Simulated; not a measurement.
Z = 107.2 with 107 electrons in the configuration [Rn] 5f14 6d5 7s2 (high spin). Method: scalar-relativistic Kohn-Sham, SCAN, spin-polarised, spherical densities, finite nucleus; computed with the in-house radial solver.

```
Z 107.2
configuration [Rn] 5f14 6d5 7s2
relativity scalar-relativistic
functional scan,scan
spin polarised
nucleus finite rms 5.9733 fm
c 137.035999084
```

Wanted: the radial spin density.

The curve integrates to 5 unpaired electrons, held by 6d (+5). Its largest value, 2.99 electrons/bohr, lies near r = 1.6 bohr. Regions of the opposite sign hold 0.014 electrons in all, from the polarisation of filled shells.

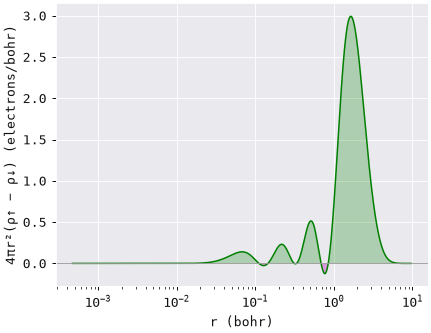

The run behind this took 1.1 s of wall time on one thread (processor not recorded).
